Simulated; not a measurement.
Run report: SnH₃O₂, geometry relaxation

SnH₃O₂, multiplicity 2, computed with HF/3-21G, UHF.

The geometry comes from this level: PBE0-D4/def2-TZVP. Figures and captions count atoms from 1; the log counts them from 0 in places.

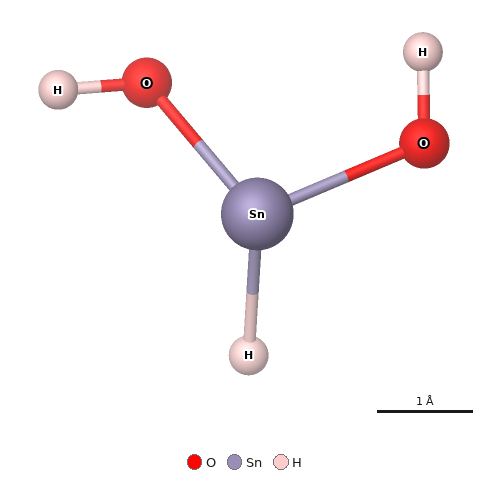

**Figure 1.** The structure as given in the input (ball-and-stick view, seen on its broad side). Sticks mark near contacts. Bond lengths as drawn: H–O 0.96 Å, H–Sn 1.75 Å and O–Sn 1.96 to 1.98 Å.

Input:
```yaml
crystal:
  periodic: [false, false, false]
  atoms:
    - {symbol: O, position_ang: [-1.248300, -0.684700, -0.233400]}
    - {symbol: Sn, position_ang: [0.417000, 0.302500, -0.639600]}
    - {symbol: O, position_ang: [1.413900, -0.038300, 1.016700]}
    - {symbol: H, position_ang: [-1.852000, -0.783400, -0.973600]}
    - {symbol: H, position_ang: [0.128600, 2.026100, -0.624300]}
    - {symbol: H, position_ang: [1.182700, -0.886000, 1.408100]}
basis:
  gaussian: {orbitals: 3-21G.json}
output: {orbitals: {seedname: orbitals}}
relax: {f_tol: 0.002}
hamiltonian: {xc: hf}
magnetization: {spin_polarized: true, initial_magnetization: 1}
```

Hardware: 1 thread of Arm Neoverse V1, 112 GiB of memory available, shared host.

Launch command:
```bash
dft run input.yaml --threads 1 --pin off --max-ram 3480MiB --events-out events.jsonl --progress --plain --runs-dir runs
```

The program's output:
```
The last accepted step is kept in runs//last_step.txt (removed where the run ends without a failure and the disk answers)
Functional definition: HF
  name "HF"
  exchange = exact_x
  correlation = 0
704 factors; integrals over basis functions are off by at most 1.3e-4 eV
mean field evaluation 1: about -167272.7712 eV, gradient 3.3e1 eV
mean field evaluation 2: about -167272.8825 eV, gradient 3.3e1 eV
mean field evaluation 4: about -167276.9723 eV, gradient 1.7e0 eV
mean field evaluation 8: about -167277.0330 eV, gradient 2.0e-1 eV
mean field -167277.03432567 eV, -6147.3176270223 hartree, gradient 4.1e-5 eV, S^2 0.760254; 0 other end points of the search recorded, 0 dependent functions left out
the calculation of the forces begins
reference -167277.03432567 eV, -6147.3176270223 hartree; 35, 34 occupied and 22, 23 virtual orbitals, 704 factors
relax step   1: F+E_penalty+E_count = -167277.03432567 eV  Δ(F+E_penalty+E_count) = +0.000e0 eV  max|allowed force component| = 9.140e-1 eV/Å  Δτ_max = 0.0000 Å  (45 SCF iters, accepted)
these checks for a lower state are left out or cut short: starts, cluster_reference, orbital_swaps, neighbouring_geometries, increment
704 factors; integrals over basis functions are off by at most 1.3e-4 eV
mean field evaluation 16: about -167276.8145 eV, gradient 9.1e0 eV
mean field -167277.10545132 eV, -6147.3202408414 hartree, gradient 6.7e-6 eV, S^2 0.759863; 0 other end points of the search recorded, 0 dependent functions left out
[... from here on the field's lines of each further geometry are left out, up to the last ...]
relax step   2: F+E_penalty+E_count = -167277.10545132 eV  Δ(F+E_penalty+E_count) = -7.113e-2 eV  max|allowed force component| = 4.936e-1 eV/Å  Δτ_max = 0.1122 Å  (43 SCF iters, accepted)
relax step   3: F+E_penalty+E_count = -167277.14550282 eV  Δ(F+E_penalty+E_count) = -4.005e-2 eV  max|allowed force component| = 5.149e-1 eV/Å  Δτ_max = 0.0774 Å  (43 SCF iters, accepted)
relax step   4: F+E_penalty+E_count = -167277.13122821 eV  Δ(F+E_penalty+E_count) = +1.427e-2 eV  max|allowed force component| = 8.429e-1 eV/Å  Δτ_max = 0.1497 Å  (42 SCF iters, rejected (line search))
relax step   5: F+E_penalty+E_count = -167277.16058978 eV  Δ(F+E_penalty+E_count) = -1.509e-2 eV  max|allowed force component| = 1.929e-1 eV/Å  Δτ_max = 0.0732 Å  (43 SCF iters, accepted)
relax step   6: F+E_penalty+E_count = -167277.16305889 eV  Δ(F+E_penalty+E_count) = -2.469e-3 eV  max|allowed force component| = 1.722e-1 eV/Å  Δτ_max = 0.0332 Å  (42 SCF iters, accepted)
relax step   7: F+E_penalty+E_count = -167277.11428017 eV  Δ(F+E_penalty+E_count) = +4.878e-2 eV  max|allowed force component| = 1.248e0 eV/Å  Δτ_max = 0.1498 Å  (43 SCF iters, rejected (line search))
relax step   8: F+E_penalty+E_count = -167277.16630871 eV  Δ(F+E_penalty+E_count) = -3.250e-3 eV  max|allowed force component| = 6.766e-2 eV/Å  Δτ_max = 0.0535 Å  (43 SCF iters, accepted)
relax step   9: F+E_penalty+E_count = -167277.16834669 eV  Δ(F+E_penalty+E_count) = -2.038e-3 eV  max|allowed force component| = 1.180e-1 eV/Å  Δτ_max = 0.0750 Å  (42 SCF iters, accepted)
relax step  10: F+E_penalty+E_count = -167277.16879455 eV  Δ(F+E_penalty+E_count) = -4.479e-4 eV  max|allowed force component| = 1.614e-1 eV/Å  Δτ_max = 0.0221 Å  (42 SCF iters, accepted)
relax step  11: F+E_penalty+E_count = -167277.16930853 eV  Δ(F+E_penalty+E_count) = -5.140e-4 eV  max|allowed force component| = 1.471e-1 eV/Å  Δτ_max = 0.0317 Å  (44 SCF iters, accepted)
relax step  12: F+E_penalty+E_count = -167277.17065033 eV  Δ(F+E_penalty+E_count) = -1.342e-3 eV  max|allowed force component| = 1.644e-1 eV/Å  Δτ_max = 0.0397 Å  (44 SCF iters, accepted)
relax step  13: F+E_penalty+E_count = -167277.17186349 eV  Δ(F+E_penalty+E_count) = -1.213e-3 eV  max|allowed force component| = 1.142e-1 eV/Å  Δτ_max = 0.0269 Å  (41 SCF iters, accepted)
relax step  14: F+E_penalty+E_count = -167277.17189217 eV  Δ(F+E_penalty+E_count) = -2.868e-5 eV  max|allowed force component| = 3.449e-1 eV/Å  Δτ_max = 0.0559 Å  (42 SCF iters, accepted)
relax step  15: F+E_penalty+E_count = -167277.17533551 eV  Δ(F+E_penalty+E_count) = -3.443e-3 eV  max|allowed force component| = 2.390e-1 eV/Å  Δτ_max = 0.0762 Å  (43 SCF iters, accepted)
relax step  16: F+E_penalty+E_count = -167277.17557011 eV  Δ(F+E_penalty+E_count) = -2.346e-4 eV  max|allowed force component| = 1.022e-1 eV/Å  Δτ_max = 0.0335 Å  (43 SCF iters, accepted)
relax step  17: F+E_penalty+E_count = -167277.17660467 eV  Δ(F+E_penalty+E_count) = -1.035e-3 eV  max|allowed force component| = 1.202e-1 eV/Å  Δτ_max = 0.0503 Å  (43 SCF iters, accepted)
relax step  18: F+E_penalty+E_count = -167277.17577975 eV  Δ(F+E_penalty+E_count) = +8.249e-4 eV  max|allowed force component| = 3.419e-1 eV/Å  Δτ_max = 0.0403 Å  (42 SCF iters, rejected (line search))
relax step  19: F+E_penalty+E_count = -167277.17658355 eV  Δ(F+E_penalty+E_count) = +2.112e-5 eV  max|allowed force component| = 7.513e-2 eV/Å  Δτ_max = 0.0167 Å  (42 SCF iters, rejected (line search))
relax step  20: F+E_penalty+E_count = -167277.17701654 eV  Δ(F+E_penalty+E_count) = -4.119e-4 eV  max|allowed force component| = 1.801e-2 eV/Å  Δτ_max = 0.0080 Å  (42 SCF iters, accepted)
relax step  21: F+E_penalty+E_count = -167277.17715767 eV  Δ(F+E_penalty+E_count) = -1.411e-4 eV  max|allowed force component| = 1.288e-2 eV/Å  Δτ_max = 0.0127 Å  (42 SCF iters, accepted)
relax step  22: F+E_penalty+E_count = -167277.17721867 eV  Δ(F+E_penalty+E_count) = -6.099e-5 eV  max|allowed force component| = 5.614e-3 eV/Å  Δτ_max = 0.0087 Å  (44 SCF iters, accepted)
relax step  23: F+E_penalty+E_count = -167277.17723387 eV  Δ(F+E_penalty+E_count) = -1.521e-5 eV  max|allowed force component| = 2.206e-2 eV/Å  Δτ_max = 0.0164 Å  (43 SCF iters, accepted)
relax step  24: F+E_penalty+E_count = -167277.17725179 eV  Δ(F+E_penalty+E_count) = -1.791e-5 eV  max|allowed force component| = 6.364e-3 eV/Å  Δτ_max = 0.0034 Å  (42 SCF iters, accepted)
the calculation of the forces begins
reference -167277.17725316 eV, -6147.3228795106 hartree; 35, 34 occupied and 22, 23 virtual orbitals, 704 factors
relax step  25: F+E_penalty+E_count = -167277.17725316 eV  Δ(F+E_penalty+E_count) = -1.377e-6 eV  max|allowed force component| = 1.036e-3 eV/Å  Δτ_max = 0.0012 Å  (43 SCF iters, accepted)
```

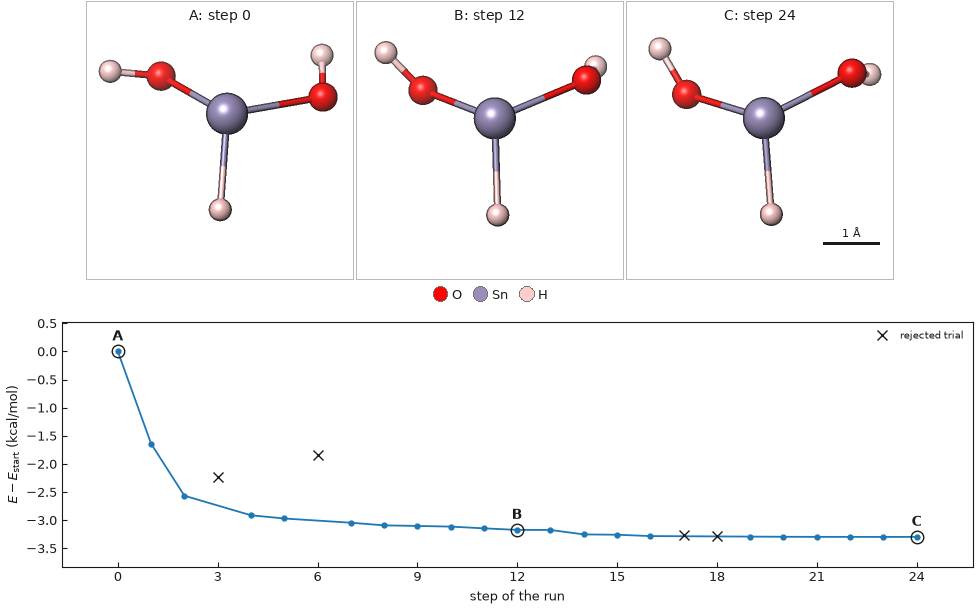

**Figure 2.** Frames of the relaxation (ball-and-stick view, seen at a tilt) above the curves, on which the letters mark them (the first geometry is step 0 here and step 1 in the log).

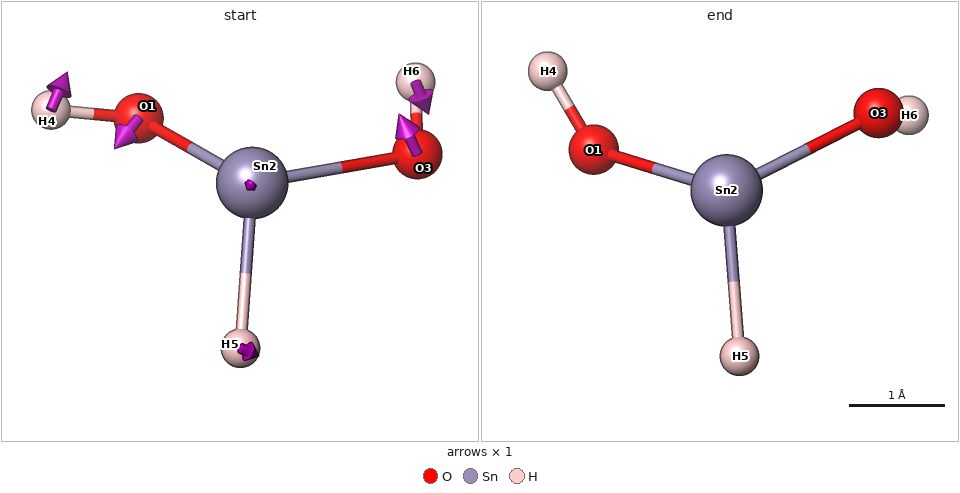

**Figure 3.** Before (left) and after (right) the relaxation, at one scale (ball-and-stick view, seen at a tilt). The pink arrows give the displacements, at true length. After 24 geometry steps the energy has fallen by 3.30 kcal/mol. The largest force component goes from 0.91 to 0.001 eV/Å. The line search rejected the trial steps at points 3, 6, 17, 18 (counted from 0) and went back. O3 moves most after the best rigid fit: 0.51 Å. Largest moves by element: O 0.51 Å, H 0.47 Å, Sn 0.10 Å. Among the contacts that change: O1–Sn2 1.978 → 1.933 Å, Sn2–O3 1.963 → 1.932 Å. Among the angles that change: Sn2–O3–H6 112.0° → 127.8°, Sn2–O1–H4 115.0° → 127.5°, O3–Sn2–H5 104.3° → 110.7°. (Atoms are counted from 1 in the order of the input.)

```
704 factors; integrals over basis functions are off by at most 2.6e-4 eV
mean field -167277.17725316 eV, -6147.3228795106 hartree, gradient 7.9e-6 eV, S^2 0.756915; 1 other end points of the search recorded, 0 dependent functions left out
the calculation of the forces begins
reference -167277.17725316 eV, -6147.3228795106 hartree; 35, 34 occupied and 22, 23 virtual orbitals, 704 factors
Total energy: -167277.17725316 eV, -6147.3228795106 hartree
Atom 0 at    -1.406957    -0.343696    -0.502012 Å, force     0.000728    -0.000477    -0.000837 eV/Å
Atom 1 at     0.372894     0.388104    -0.685593 Å, force    -0.000625    -0.000554     0.001036 eV/Å
Atom 2 at     1.414004    -0.447584     0.711435 Å, force    -0.000726     0.000623    -0.000499 eV/Å
Atom 3 at    -1.722918    -1.196808    -0.811913 Å, force    -0.000125     0.000522     0.000326 eV/Å
Atom 4 at     0.213085     2.106852    -0.393310 Å, force     0.000289    -0.000047    -0.000020 eV/Å
Atom 5 at     1.171793    -0.570668     1.635293 Å, force     0.000460    -0.000066    -0.000007 eV/Å
Dipole moment:    -0.023961    -0.149108    -0.220371 e Å
```

Trajectory as extended XYZ (Å, eV, eV/Å), 16 of the 25 frames kept, from step=1 to step=25:
```
6
Properties=species:S:1:pos:R:3:forces:R:3 step=1 energy=-167277.03433
O    -1.2483   -0.6847   -0.2334    0.9140   0.4900  -0.2798
Sn    0.4170    0.3025   -0.6396   -0.2109  -0.0830   0.8762
O     1.4139   -0.0383    1.0167   -0.3904   0.0205  -0.8898
H    -1.8520   -0.7834   -0.9736   -0.4927  -0.2592  -0.0946
H     0.1286    2.0261   -0.6243   -0.0028   0.1139  -0.1640
H     1.1827   -0.8860    1.4081    0.1828  -0.2821   0.5520
6
Properties=species:S:1:pos:R:3:forces:R:3 step=3 energy=-167277.14550
O    -1.2384   -0.6376   -0.2844   -0.2862  -0.0519  -0.3775
Sn    0.4049    0.3372   -0.6203    0.0525   0.0979  -0.0940
O     1.4331   -0.1086    0.9533   -0.1916  -0.5149   0.3198
H    -1.8900   -0.8502   -0.9713    0.2158   0.0204   0.3500
H     0.1261    2.0736   -0.6319    0.0143  -0.0254   0.0418
H     1.2062   -0.8782    1.5086    0.1952   0.4738  -0.2400
6
Properties=species:S:1:pos:R:3:forces:R:3 step=4 energy=-167277.13123 accepted=F
O    -1.2878   -0.5334   -0.3287    0.5001   0.3599   0.4273
Sn    0.4048    0.3412   -0.6645   -0.0990   0.5610   0.3499
O     1.4443   -0.2259    0.8633    0.2144   0.5889  -0.8429
H    -1.8536   -0.9908   -0.9348   -0.4563  -0.3735  -0.4809
H     0.1549    2.1350   -0.5582    0.1357  -0.6437  -0.0607
H     1.1794   -0.7898    1.5769   -0.2949  -0.4926   0.6074
6
Properties=species:S:1:pos:R:3:forces:R:3 step=6 energy=-167277.16306
O    -1.2732   -0.5608   -0.3078    0.1586   0.0948   0.1181
Sn    0.4011    0.3529   -0.6418   -0.0342   0.0635   0.0409
O     1.4478   -0.1788    0.8906    0.0306   0.1390  -0.1722
H    -1.8637   -0.9496   -0.9524   -0.1451  -0.1093  -0.1359
H     0.1484    2.0960   -0.5845    0.0437  -0.0769   0.0156
H     1.1814   -0.8235    1.5499   -0.0535  -0.1111   0.1336
6
Properties=species:S:1:pos:R:3:forces:R:3 step=7 energy=-167277.11428 accepted=F
O    -1.3247   -0.4542   -0.3306   -1.0445  -1.2434  -1.1362
Sn    0.3872    0.3875   -0.6609    0.0742  -0.2230   0.0780
O     1.4666   -0.2534    0.8125   -0.3382  -0.4943   0.7214
H    -1.8185   -1.0902   -0.9272    1.0173   1.2482   1.1474
H     0.1904    2.1120   -0.5269   -0.0121   0.1650   0.0168
H     1.1409   -0.7655    1.5871    0.3033   0.5475  -0.8274
6
Properties=species:S:1:pos:R:3:forces:R:3 step=9 energy=-167277.16835
O    -1.3227   -0.4793   -0.3306   -0.0408  -0.0429  -0.0924
Sn    0.3836    0.3759   -0.6579   -0.0061  -0.0351   0.0578
O     1.4550   -0.2397    0.8265   -0.0451  -0.0806   0.0798
H    -1.8108   -1.0624   -0.9215    0.0654   0.0679   0.0769
H     0.1909    2.1139   -0.5333   -0.0112   0.0014  -0.0041
H     1.1459   -0.7722    1.5708    0.0378   0.0893  -0.1180
6
Properties=species:S:1:pos:R:3:forces:R:3 step=11 energy=-167277.16931
O    -1.3388   -0.4523   -0.3458   -0.0769  -0.1280  -0.1471
Sn    0.3827    0.3733   -0.6669   -0.0126   0.0358   0.0580
O     1.4626   -0.2745    0.7974   -0.0406  -0.0880   0.0729
H    -1.7935   -1.0877   -0.9112    0.0846   0.1163   0.1269
H     0.1951    2.1075   -0.5021   -0.0032   0.0143  -0.0336
H     1.1338   -0.7300    1.5825    0.0487   0.0497  -0.0771
6
Properties=species:S:1:pos:R:3:forces:R:3 step=12 energy=-167277.17065
O    -1.3456   -0.4428   -0.3551   -0.0254  -0.0155  -0.0607
Sn    0.3773    0.3833   -0.6644    0.0061  -0.0173  -0.0245
O     1.4623   -0.3084    0.7766   -0.0739  -0.0804   0.1644
H    -1.7783   -1.1068   -0.9006    0.0299   0.0428   0.0518
H     0.2011    2.1178   -0.4932   -0.0208   0.0000   0.0092
H     1.1251   -0.7068    1.5907    0.0842   0.0704  -0.1402
6
Properties=species:S:1:pos:R:3:forces:R:3 step=14 energy=-167277.17189
O    -1.3712   -0.3830   -0.4011   -0.1503  -0.3449  -0.2096
Sn    0.3813    0.3919   -0.6735    0.0082   0.0260   0.0042
O     1.4527   -0.3443    0.7584   -0.0754  -0.0329   0.0567
H    -1.7394   -1.1580   -0.8514    0.1486   0.3270   0.2027
H     0.2009    2.1226   -0.4723    0.0134  -0.0117   0.0057
H     1.1177   -0.6929    1.5939    0.0555   0.0365  -0.0597
6
Properties=species:S:1:pos:R:3:forces:R:3 step=15 energy=-167277.17534
O    -1.3829   -0.3589   -0.4577    0.0139   0.0664   0.0097
Sn    0.3815    0.3984   -0.6834   -0.0081  -0.0318  -0.0177
O     1.4307   -0.4095    0.7257    0.0508   0.0827  -0.2227
H    -1.7181   -1.1865   -0.8094   -0.0170  -0.0524  -0.0239
H     0.2068    2.1215   -0.4288    0.0060  -0.0012   0.0156
H     1.1240   -0.6288    1.6075   -0.0456  -0.0637   0.2390
6
Properties=species:S:1:pos:R:3:forces:R:3 step=17 energy=-167277.17660
O    -1.3973   -0.3552   -0.4740   -0.0376  -0.0806  -0.0240
Sn    0.3752    0.3879   -0.6811    0.0029   0.0156  -0.0334
O     1.4321   -0.4185    0.7215   -0.0518  -0.0326   0.1202
H    -1.7326   -1.1859   -0.8263    0.0413   0.0781   0.0343
H     0.2094    2.1101   -0.4140    0.0001  -0.0013   0.0039
H     1.1551   -0.6022    1.6279    0.0452   0.0207  -0.1010
6
Properties=species:S:1:pos:R:3:forces:R:3 step=19 energy=-167277.17658 accepted=F
O    -1.3987   -0.3536   -0.4809   -0.0026   0.0007  -0.0291
Sn    0.3737    0.3912   -0.6902    0.0011  -0.0751   0.0676
O     1.4197   -0.4272    0.7147    0.0002  -0.0112   0.0072
H    -1.7252   -1.1931   -0.8169    0.0108   0.0190   0.0079
H     0.2177    2.1068   -0.4000   -0.0182   0.0578  -0.0136
H     1.1546   -0.5879    1.6273    0.0087   0.0088  -0.0400
6
Properties=species:S:1:pos:R:3:forces:R:3 step=20 energy=-167277.17702
O    -1.3989   -0.3525   -0.4797    0.0070   0.0180   0.0068
Sn    0.3746    0.3895   -0.6831    0.0078  -0.0106   0.0042
O     1.4260   -0.4234    0.7203   -0.0151   0.0007  -0.0076
H    -1.7276   -1.1883   -0.8205   -0.0028  -0.0168  -0.0054
H     0.2100    2.1107   -0.4116   -0.0009   0.0051   0.0033
H     1.1578   -0.5998    1.6284    0.0040   0.0036  -0.0013
6
Properties=species:S:1:pos:R:3:forces:R:3 step=22 energy=-167277.17722
O    -1.4038   -0.3449   -0.4968   -0.0020   0.0014   0.0004
Sn    0.3740    0.3905   -0.6854    0.0006  -0.0040  -0.0056
O     1.4165   -0.4404    0.7133   -0.0007   0.0005   0.0016
H    -1.7212   -1.1965   -0.8094    0.0007   0.0006  -0.0009
H     0.2124    2.1101   -0.3996   -0.0007   0.0003   0.0030
H     1.1640   -0.5826    1.6317    0.0022   0.0011   0.0014
6
Properties=species:S:1:pos:R:3:forces:R:3 step=23 energy=-167277.17723
O    -1.4076   -0.3415   -0.5055   -0.0036  -0.0158  -0.0053
Sn    0.3734    0.3880   -0.6869   -0.0001   0.0047   0.0094
O     1.4128   -0.4495    0.7105   -0.0057  -0.0039   0.0179
H    -1.7215   -1.1980   -0.8088    0.0013   0.0099   0.0034
H     0.2126    2.1060   -0.3911    0.0031   0.0016  -0.0033
H     1.1721   -0.5689    1.6357    0.0050   0.0035  -0.0221
6
Properties=species:S:1:pos:R:3:forces:R:3 step=25 energy=-167277.17725
O    -1.4070   -0.3437   -0.5020    0.0007  -0.0005  -0.0008
Sn    0.3729    0.3881   -0.6856   -0.0006  -0.0006   0.0010
O     1.4140   -0.4476    0.7114   -0.0007   0.0006  -0.0005
H    -1.7229   -1.1968   -0.8119   -0.0001   0.0005   0.0003
H     0.2131    2.1069   -0.3933    0.0003   0.0000   0.0000
H     1.1718   -0.5707    1.6353    0.0005  -0.0001   0.0000
```

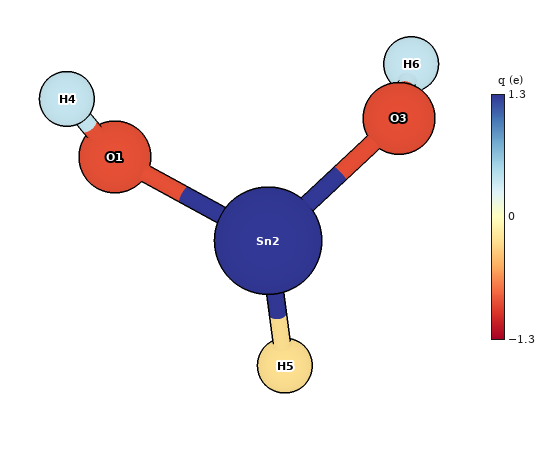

**Figure 4.** Mulliken charges, as the colour of each atom (ball-and-stick view, seen at a tilt; atoms are numbered from 1 in the order of the input; Mulliken charges depend strongly on the basis). By element: O −0.91 to −0.89, Sn +1.28 and H −0.26 to +0.39 e.

Results in brief:

| quantity | value |
| --- | --- |
| outcome | converged |
| total energy | −6147.322880 hartree |
| basis functions | 57 |
| largest force | 0.001 eV/Å |
| ⟨S²⟩ | 0.757 |
| SCF solution under orbital rotations | stable |
| HOMO (either spin) | −8.63 eV |
| LUMO (either spin) | 0.43 eV |
| dipole moment | 1.28 D |
| wall time | 46 s |
| peak memory | 0.15 GiB |
